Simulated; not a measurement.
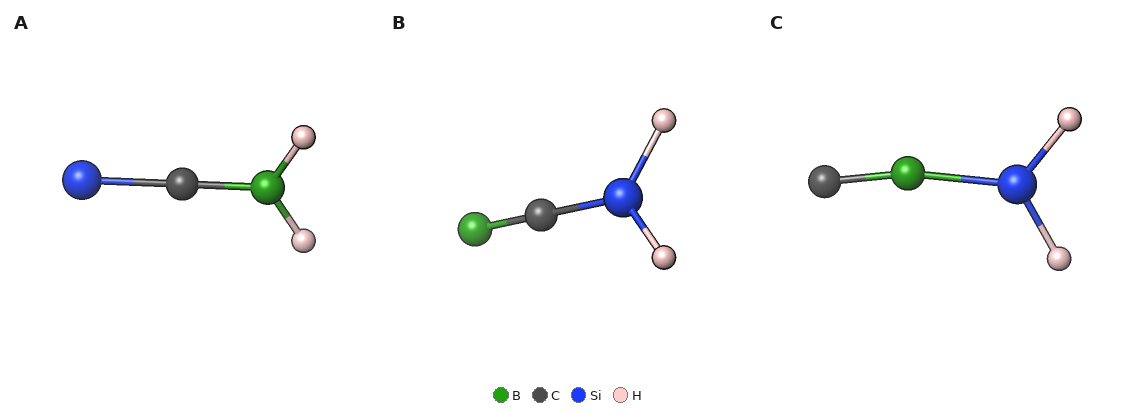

3 stationary structures of one formula. The species is neutral and a spin doublet. Geometries: PBE0-D4/def2-TZVP. Electronic energies: UHF-CCSD(T) (frozen core)/def2-TZVPP, without zero-point energy. No frequency run is at hand to confirm each as a minimum.

Rank them by energy, lowest first.

Answer. A is lowest; B lies 36.9 kcal/mol above it (C2v), C lies 76.3 kcal/mol above it.

The determinant isn't a pure spin state (⟨S²⟩ up to 2.09).

Run times: 3 timed runs behind this (CCSD(T)/def2-TZVPP; inputs of 5 atoms) took 20 to 31 s of wall time each, on 2 threads of Arm Neoverse V2. The hosts were shared, and the program was a development build.
